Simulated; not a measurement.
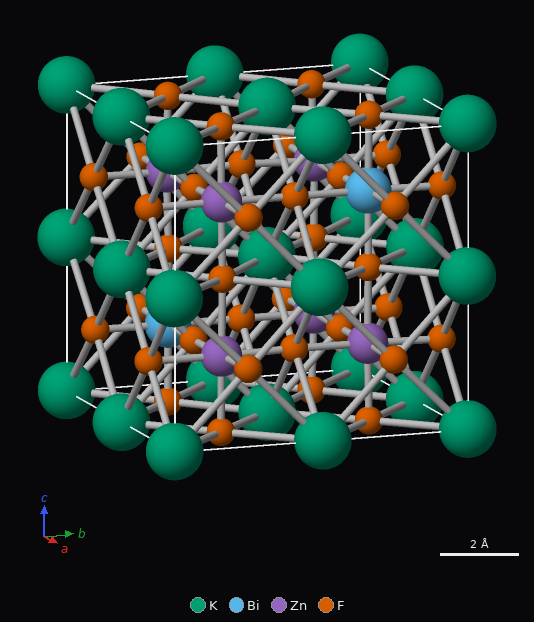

The input geometry (ball-and-stick view of the cell of the calculation, seen slightly off an axis).

# Geometry relaxation of K8Bi2Zn6F24 (part 1 of 2)

System: K8Bi2Zn6F24 (defect cell, 40 atoms in the cell).
Method: DFT, PBEsol, PAW, plane waves.

## Output
```
Pseudopotentials: kind: paw
Functional definition: PBEsol
  exchange = pbesol_x
  correlation = pbesol_c
Crystal: 40 atoms, lattice volume = 532.332 Å³
Basis set: ecut = 420 eV, 10395 PW (Γ), exchange–correlation on 120×120×120 points (8 copies of the dense FFT grid, shifted against one another)
Bands: 211, of which v1, the nominal top of the filled ones, is band 171 counted from 1 (170 counted from 0)
Symmetry: 1 space group operations
k-points: 1
Non-local potential: K, projectors of the file, l = 0: 3, l = 1: 2, l = 2: 2
Non-local potential: Bi, projectors of the file, l = 0: 2, l = 1: 2, l = 2: 2, l = 3: 2
Non-local potential: Zn, projectors of the file, l = 0: 2, l = 1: 2, l = 2: 3, l = 3: 1
Non-local potential: F, projectors of the file, l = 0: 2, l = 1: 2, l = 2: 1
PAW form: soft (Blöchl's): semilocal exchange-correlation on the pseudo side does not see the compensation charge
PAW frozen core: K, regenerated for the run's functional, and the local potential with it (the file was generated under x = pbe(κ = 0.804, μ = 0.2195149727645171), c = pbe(β = 0.06672455060314922))
PAW frozen core: Bi, regenerated for the run's functional, and the local potential with it (the file was generated under x = pbe(κ = 0.804, μ = 0.2195149727645171), c = pbe(β = 0.06672455060314922))
PAW frozen core: Zn, regenerated for the run's functional, and the local potential with it (the file was generated under x = pbe(κ = 0.804, μ = 0.2195149727645171), c = pbe(β = 0.06672455060314922))
PAW frozen core: F, regenerated for the run's functional, and the local potential with it (the file was generated under x = pbe(κ = 0.804, μ = 0.2195149727645171), c = pbe(β = 0.06672455060314922))
PAW one-centre angular grid: K, 110 points (default); XC on 64 Gauss nodes
PAW one-centre angular grid: Bi, 590 points (default); XC on 64 Gauss nodes
PAW one-centre angular grid: Zn, 590 points (default); XC on 64 Gauss nodes
PAW one-centre angular grid: F, 110 points (default); XC on 64 Gauss nodes
Initial density: superposition of atomic densities (neutral atoms: chi_scale 0, normalization atom), corrected by the library's trained network
Initial wavefunctions: pseudopotential atomic-orbital guess
Functional: x = pbesol(κ = 0.804, μ = 0.12345679012345678), c = pbesol(β = 0.046)
SCF iter   1: F=—  HF=-75529.352871 eV  |F-HF|=—  |Δ(HF+E_count)|=         —  Δρ=1.75e-2  dr2=1.10e0  ethr=1.77e-3  ⟨swp⟩=6.0  Hψ=899  notcnv=0  defer=19
preconditioner: auto → Resta (q_TF=auto, 2.534 Å⁻¹)  ε∞=3.9  [insulator: Δε(μ)=0.532 eV  Ē_g=16.951 eV  σ=0.010 eV  W_gap=1.00  n_scr=146 (ndim 8)  ℏωp=29.1 eV  f_vac=0.044  D(μ)=0.00/eV (n_scr^D=0)  ε∞_Penn≈3.9]
SCF iter   2: F=—  HF=-75529.030906 eV  |F-HF|=—  |Δ(HF+E_count)|=   3.22e-1  Δρ=4.17e-3  dr2=4.27e-2  ethr=3.22e-4  ⟨swp⟩=2.0  Hψ=399  notcnv=0  defer=35
SCF iter   3: F=—  HF=-75529.026404 eV  |F-HF|=—  |Δ(HF+E_count)|=   4.50e-3  Δρ=1.91e-3  dr2=1.46e-2  ethr=1.25e-5  ⟨swp⟩=2.0  Hψ=217  notcnv=0  defer=35
SCF iter   4: F=—  HF=-75529.027754 eV  |F-HF|=—  |Δ(HF+E_count)|=   1.35e-3  Δρ=1.25e-3  dr2=5.25e-3  ethr=4.27e-6  ⟨swp⟩=2.0  Hψ=284  notcnv=0  defer=35
SCF iter   5: F=—  HF=-75529.026867 eV  |F-HF|=—  |Δ(HF+E_count)|=   8.87e-4  Δρ=2.23e-4  dr2=3.58e-4  ethr=1.54e-6  ⟨swp⟩=2.0  Hψ=286  notcnv=0  defer=35
SCF iter   6: F=—  HF=-75529.026952 eV  |F-HF|=—  |Δ(HF+E_count)|=   8.55e-5  Δρ=9.17e-5  dr2=4.72e-5  ethr=1.05e-7  ⟨swp⟩=2.0  Hψ=300  notcnv=0  defer=35
SCF iter   7: F=-75529.026946 eV  HF=-75529.026948 eV  |F-HF|=2.34e-6  |Δ(HF+E_count)|=   4.10e-6  Δρ=3.43e-5  dr2=6.36e-6  ethr=6.58e-9  ⟨swp⟩=20.0  Hψ=2417  notcnv=0
SCF 1 converged in 7 iterations: F = -75529.026946 eV  dr2 = 6.36e-6
  greatest PAW one-centre occupation: 0.997 electrons in one spin orbital (limit 2), on the Bi atom at site 8 (counted from 0), in its partial waves of l = 2
relax step   1: F+E_penalty+E_count = -75529.02694577 eV  Δ(F+E_penalty+E_count) = +0.000e0 eV  max|allowed force component| = 5.536e0 eV/Å  Δτ_max = 0.0000 Å  (7 SCF iters, dr2 threshold 2.25e-5 eV, accepted)
Initial density: handed on by an earlier stage of this run
Initial wavefunctions: those handed on with the density
iter 1 solved again at ethr=4.18e-4 eV; its pass at ethr=3.10e-3 eV (dr2=1.43e0 eV) is discarded
SCF iter   1: F=—  HF=-75532.724320 eV  |F-HF|=—  |Δ(HF+E_count)|=         —  Δρ=1.55e-2  dr2=1.44e0  ethr=4.18e-4  ⟨swp⟩=2.0  Hψ=798  notcnv=0  defer=32
preconditioner: auto → Resta (q_TF=auto, 2.534 Å⁻¹)  ε∞=3.9  [insulator: Δε(μ)=0.310 eV  Ē_g=16.933 eV  σ=0.010 eV  W_gap=1.00  n_scr=146 (ndim 8)  ℏωp=29.1 eV  f_vac=0.038  D(μ)=0.00/eV (n_scr^D=0)  ε∞_Penn≈3.9]
SCF iter   2: F=—  HF=-75532.407861 eV  |F-HF|=—  |Δ(HF+E_count)|=   3.16e-1  Δρ=7.21e-3  dr2=2.18e-1  ethr=4.18e-4  ⟨swp⟩=2.0  Hψ=315  notcnv=0  defer=32
SCF iter   3: F=—  HF=-75532.355204 eV  |F-HF|=—  |Δ(HF+E_count)|=   5.27e-2  Δρ=2.86e-3  dr2=4.87e-2  ethr=6.37e-5  ⟨swp⟩=3.0  Hψ=359  notcnv=0  defer=32
SCF iter   4: F=—  HF=-75532.347455 eV  |F-HF|=—  |Δ(HF+E_count)|=   7.75e-3  Δρ=8.21e-4  dr2=3.03e-3  ethr=1.42e-5  ⟨swp⟩=2.0  Hψ=290  notcnv=0  defer=32
SCF iter   5: F=—  HF=-75532.347249 eV  |F-HF|=—  |Δ(HF+E_count)|=   2.07e-4  Δρ=3.51e-4  dr2=6.53e-4  ethr=8.87e-7  ⟨swp⟩=2.0  Hψ=349  notcnv=0  defer=32
SCF iter   6: F=—  HF=-75532.347187 eV  |F-HF|=—  |Δ(HF+E_count)|=   6.20e-5  Δρ=1.31e-4  dr2=8.63e-5  ethr=2.92e-8  ⟨swp⟩=16.0  Hψ=2167  notcnv=0
SCF iter   7: F=-75532.347180 eV  HF=-75532.347203 eV  |F-HF|=2.29e-5  |Δ(HF+E_count)|=   1.66e-5  Δρ=7.82e-5  dr2=1.96e-5  ethr=2.52e-8  ⟨swp⟩=13.0  Hψ=2006  notcnv=0
SCF 2 converged in 7 iterations: F = -75532.347180 eV  dr2 = 1.96e-5
  greatest PAW one-centre occupation: 0.995 electrons in one spin orbital (limit 2), on the Bi atom at site 9 (counted from 0), in its partial waves of l = 2
relax step   2: F+E_penalty+E_count = -75532.34718046 eV  Δ(F+E_penalty+E_count) = -3.320e0 eV  max|allowed force component| = 1.533e0 eV/Å  Δτ_max = 0.1312 Å  (7 SCF iters, dr2 threshold 1.00e-4 eV, accepted)
iter 1 solved again at ethr=1.09e-3 eV; its pass at ethr=3.10e-3 eV (dr2=3.73e0 eV) is discarded
preconditioner: auto → Resta (q_TF=auto, 2.534 Å⁻¹)  ε∞=4.0  [insulator: Δε(μ)=0.521 eV  Ē_g=16.911 eV  σ=0.010 eV  W_gap=1.00  n_scr=146 (ndim 8)  ℏωp=29.1 eV  f_vac=0.039  D(μ)=0.00/eV (n_scr^D=0)  ε∞_Penn≈4.0]
relax step   3: F+E_penalty+E_count = -75533.20897290 eV  Δ(F+E_penalty+E_count) = -8.618e-1 eV  max|allowed force component| = 3.852e-1 eV/Å  Δτ_max = 0.1300 Å  (8 SCF iters, dr2 threshold 1.00e-4 eV, accepted)
preconditioner: auto → Resta (q_TF=auto, 2.534 Å⁻¹)  ε∞=4.0  [insulator: Δε(μ)=0.331 eV  Ē_g=16.829 eV  σ=0.010 eV  W_gap=1.00  n_scr=146 (ndim 8)  ℏωp=29.1 eV  f_vac=0.041  D(μ)=0.00/eV (n_scr^D=0)  ε∞_Penn≈4.0]
relax step   4: F+E_penalty+E_count = -75533.99737620 eV  Δ(F+E_penalty+E_count) = -7.884e-1 eV  max|allowed force component| = 9.298e-1 eV/Å  Δτ_max = 0.1954 Å  (11 SCF iters, dr2 threshold 9.37e-6 eV, accepted)
preconditioner: auto → Resta (q_TF=auto, 2.534 Å⁻¹)  ε∞=4.0  [insulator: Δε(μ)=0.281 eV  Ē_g=16.825 eV  σ=0.010 eV  W_gap=1.00  n_scr=146 (ndim 8)  ℏωp=29.1 eV  f_vac=0.044  D(μ)=0.00/eV (n_scr^D=0)  ε∞_Penn≈4.0]
relax step   5: F+E_penalty+E_count = -75534.67442973 eV  Δ(F+E_penalty+E_count) = -6.771e-1 eV  max|allowed force component| = 2.051e-1 eV/Å  Δτ_max = 0.2000 Å  (10 SCF iters, dr2 threshold 5.46e-5 eV, accepted)
preconditioner: auto → Resta (q_TF=auto, 2.534 Å⁻¹)  ε∞=4.0  [insulator: Δε(μ)=0.312 eV  Ē_g=16.802 eV  σ=0.010 eV  W_gap=1.00  n_scr=146 (ndim 8)  ℏωp=29.1 eV  f_vac=0.045  D(μ)=0.00/eV (n_scr^D=0)  ε∞_Penn≈4.0]
relax step   6: F+E_penalty+E_count = -75534.99892301 eV  Δ(F+E_penalty+E_count) = -3.245e-1 eV  max|allowed force component| = 4.184e-1 eV/Å  Δτ_max = 0.1963 Å  (12 SCF iters, dr2 threshold 2.63e-6 eV, accepted)
preconditioner: auto → Resta (q_TF=auto, 2.534 Å⁻¹)  ε∞=4.0  [insulator: Δε(μ)=0.354 eV  Ē_g=16.813 eV  σ=0.010 eV  W_gap=1.00  n_scr=146 (ndim 8)  ℏωp=29.1 eV  f_vac=0.046  D(μ)=0.00/eV (n_scr^D=0)  ε∞_Penn≈4.0]
relax step   7: F+E_penalty+E_count = -75535.38006155 eV  Δ(F+E_penalty+E_count) = -3.811e-1 eV  max|allowed force component| = 3.915e-1 eV/Å  Δτ_max = 0.2000 Å  (9 SCF iters, dr2 threshold 1.09e-5 eV, accepted)
preconditioner: auto → Resta (q_TF=auto, 2.534 Å⁻¹)  ε∞=3.8  [insulator: Δε(μ)=0.382 eV  Ē_g=17.702 eV  σ=0.010 eV  W_gap=1.00  n_scr=146 (ndim 8)  ℏωp=29.8 eV  f_vac=0.042  D(μ)=0.00/eV (n_scr^D=0)  ε∞_Penn≈3.8]
relax step   8: F+E_penalty+E_count = -75535.60187162 eV  Δ(F+E_penalty+E_count) = -2.218e-1 eV  max|allowed force component| = 2.581e-1 eV/Å  Δτ_max = 0.1949 Å  (8 SCF iters, dr2 threshold 1.00e-4 eV, accepted)
preconditioner: auto → Resta (q_TF=auto, 2.534 Å⁻¹)  ε∞=3.8  [insulator: Δε(μ)=0.316 eV  Ē_g=17.742 eV  σ=0.010 eV  W_gap=1.00  n_scr=146 (ndim 8)  ℏωp=29.8 eV  f_vac=0.042  D(μ)=0.00/eV (n_scr^D=0)  ε∞_Penn≈3.8]
relax step   9: F+E_penalty+E_count = -75535.72115018 eV  Δ(F+E_penalty+E_count) = -1.193e-1 eV  max|allowed force component| = 1.032e-1 eV/Å  Δτ_max = 0.1180 Å  (9 SCF iters, dr2 threshold 2.89e-5 eV, accepted)
preconditioner: auto → Resta (q_TF=auto, 2.534 Å⁻¹)  ε∞=3.8  [insulator: Δε(μ)=0.331 eV  Ē_g=17.744 eV  σ=0.010 eV  W_gap=1.00  n_scr=146 (ndim 8)  ℏωp=29.8 eV  f_vac=0.044  D(μ)=0.00/eV (n_scr^D=0)  ε∞_Penn≈3.8]
SCF iter   2: F=—  HF=-75535.731707 eV  |F-HF|=—  |Δ(HF+E_count)|=   1.59e-2  Δρ=1.87e-3  dr2=2.31e-2  ethr=1.61e-5  ⟨swp⟩=3.0  Hψ=360  notcnv=0  defer=34
SCF iter   3: F=—  HF=-75535.737092 eV  |F-HF|=—  |Δ(HF+E_count)|=   5.39e-3  Δρ=3.09e-3  dr2=2.27e-1  ethr=6.74e-6  ⟨swp⟩=2.0  Hψ=307  notcnv=0  defer=34  recentre
SCF iter   4: F=—  HF=-75535.727864 eV  |F-HF|=—  |Δ(HF+E_count)|=   9.23e-3  Δρ=4.67e-4  dr2=1.96e-3  ethr=6.74e-6  ⟨swp⟩=2.0  Hψ=184  notcnv=0  defer=34
SCF iter   5: F=—  HF=-75535.727748 eV  |F-HF|=—  |Δ(HF+E_count)|=   1.16e-4  Δρ=1.84e-4  dr2=1.40e-4  ethr=5.74e-7  ⟨swp⟩=2.0  Hψ=178  notcnv=0  defer=34
SCF iter   6: F=—  HF=-75535.728786 eV  |F-HF|=—  |Δ(HF+E_count)|=   1.04e-3  Δρ=4.56e-5  dr2=1.17e-5  ethr=4.09e-8  ⟨swp⟩=2.0  Hψ=342  notcnv=0  defer=34
SCF iter   7: F=—  HF=-75535.728789 eV  |F-HF|=—  |Δ(HF+E_count)|=   2.48e-6  Δρ=2.77e-5  dr2=3.19e-6  ethr=3.41e-9  ⟨swp⟩=2.0  Hψ=335  notcnv=0  defer=34
SCF iter   8: F=-75535.728788 eV  HF=-75535.728788 eV  |F-HF|=8.26e-8  |Δ(HF+E_count)|=   2.31e-7  Δρ=8.70e-6  dr2=3.21e-7  ethr=4.97e-10  ⟨swp⟩=17.0  Hψ=2066  notcnv=0
SCF 10 converged in 8 iterations: F = -75535.728788 eV  dr2 = 3.21e-7
  greatest PAW one-centre occupation: 0.994 electrons in one spin orbital (limit 2), on the Zn atom at site 15 (counted from 0), in its partial waves of l = 2
relax step  10: F+E_penalty+E_count = -75535.72878838 eV  Δ(F+E_penalty+E_count) = -7.638e-3 eV  max|allowed force component| = 3.148e-2 eV/Å  Δτ_max = 0.0333 Å  (8 SCF iters, dr2 threshold 1.70e-6 eV, accepted)
SCF iter   1: F=—  HF=-75535.735486 eV  |F-HF|=—  |Δ(HF+E_count)|=         —  Δρ=2.22e-3  dr2=6.08e-2  ethr=3.32e-5  ⟨swp⟩=3.0  Hψ=366  notcnv=0  defer=34
preconditioner: auto → Resta (q_TF=auto, 2.534 Å⁻¹)  ε∞=3.8  [insulator: Δε(μ)=0.329 eV  Ē_g=17.733 eV  σ=0.010 eV  W_gap=1.00  n_scr=146 (ndim 8)  ℏωp=29.8 eV  f_vac=0.044  D(μ)=0.00/eV (n_scr^D=0)  ε∞_Penn≈3.8]
SCF iter   2: F=—  HF=-75535.749678 eV  |F-HF|=—  |Δ(HF+E_count)|=   1.42e-2  Δρ=4.54e-3  dr2=4.89e-1  ethr=1.78e-5  ⟨swp⟩=2.0  Hψ=249  notcnv=0  defer=34  recentre
SCF iter   3: F=—  HF=-75535.732060 eV  |F-HF|=—  |Δ(HF+E_count)|=   1.76e-2  Δρ=1.49e-3  dr2=2.33e-2  ethr=1.78e-5  ⟨swp⟩=2.0  Hψ=184  notcnv=0  defer=34
SCF iter   4: F=—  HF=-75535.729814 eV  |F-HF|=—  |Δ(HF+E_count)|=   2.25e-3  Δρ=7.23e-4  dr2=2.07e-3  ethr=6.81e-6  ⟨swp⟩=2.0  Hψ=178  notcnv=0  defer=34
SCF iter   5: F=—  HF=-75535.729057 eV  |F-HF|=—  |Δ(HF+E_count)|=   7.57e-4  Δρ=1.13e-4  dr2=1.17e-4  ethr=6.05e-7  ⟨swp⟩=2.0  Hψ=312  notcnv=0  defer=34
SCF iter   6: F=—  HF=-75535.729040 eV  |F-HF|=—  |Δ(HF+E_count)|=   1.63e-5  Δρ=4.82e-5  dr2=3.39e-5  ethr=3.42e-8  ⟨swp⟩=2.0  Hψ=178  notcnv=0  defer=34
SCF iter   7: F=—  HF=-75535.730122 eV  |F-HF|=—  |Δ(HF+E_count)|=   1.08e-3  Δρ=1.72e-5  dr2=2.58e-6  ethr=9.91e-9  ⟨swp⟩=1.0  Hψ=177  notcnv=0  defer=34
SCF iter   8: F=—  HF=-75535.730123 eV  |F-HF|=—  |Δ(HF+E_count)|=   2.64e-7  Δρ=8.08e-6  dr2=6.58e-7  ethr=7.53e-10  ⟨swp⟩=2.0  Hψ=303  notcnv=0  defer=34
SCF iter   9: F=-75535.730123 eV  HF=-75535.730123 eV  |F-HF|=1.05e-8  |Δ(HF+E_count)|=   7.74e-8  Δρ=3.32e-6  dr2=5.37e-8  ethr=2.92e-11  ⟨swp⟩=14.0  Hψ=1637  notcnv=0
SCF 11 converged in 9 iterations: F = -75535.730123 eV  dr2 = 5.37e-8
  greatest PAW one-centre occupation: 0.994 electrons in one spin orbital (limit 2), on the Zn atom at site 12 (counted from 0), in its partial waves of l = 2
relax step  11: F+E_penalty+E_count = -75535.73012281 eV  Δ(F+E_penalty+E_count) = -1.334e-3 eV  max|allowed force component| = 8.388e-3 eV/Å  Δτ_max = 0.0133 Å  (9 SCF iters, accepted)
```

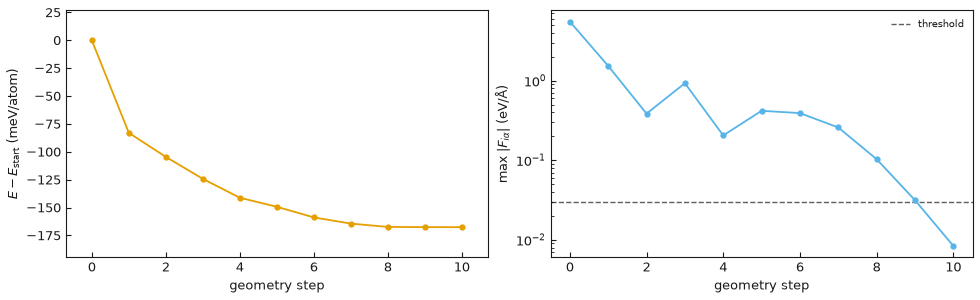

Progress of the relaxation, step by step (the first geometry is step 0 here and step 1 in the log).

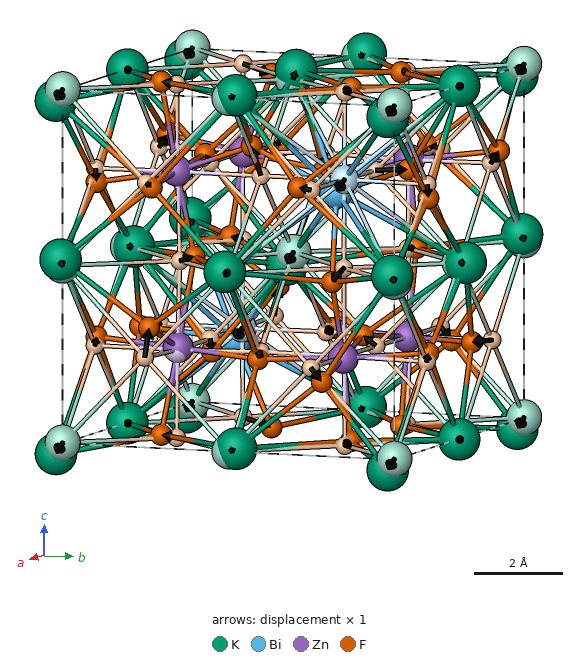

Start (faint) and end (solid) with the displacements as black arrows, at true length (ball-and-stick view of the cell of the calculation, seen slightly off an axis). Over 10 geometry steps the energy falls by 168 meV per atom. Largest force component: 5.5 eV/Å at the start, 0.0084 eV/Å at the end. F32 moves most: 0.76 Å. Largest moves by element: F 0.76 Å, Bi 0.55 Å, K 0.49 Å, Zn 0.08 Å. The cell doesn't change. Among the contacts that change: K8–F32 2.830 → 3.790 Å, K8–F40 2.859 → 3.786 Å, K1–F25 2.879 → 3.786 Å, K1–F33 2.894 → 3.787 Å. Bonds break: K1–F17 (2.90 → 3.79 Å), K1–F25 (2.88 → 3.79 Å), K1–F33 (2.89 → 3.79 Å), K8–F24 (2.91 → 3.78 Å). Among the angles that change: Bi9–F17–Zn11 178.8° → 131.6°, Bi10–F40–Zn15 179.5° → 132.8°, Bi10–F24–Zn16 178.1° → 131.9°. (Atoms are counted from 1 in the order of the input.)

The PBEsol relaxation behind this (40 atoms in its input) took 41 s on 8 threads of Intel Xeon Platinum 8488C. The command was `dft run in.yaml --threads 8 --pin off --max-ram 13300MiB --runs-dir r --events-out ev --progress --plain`. The host was shared, and the program was a development build.
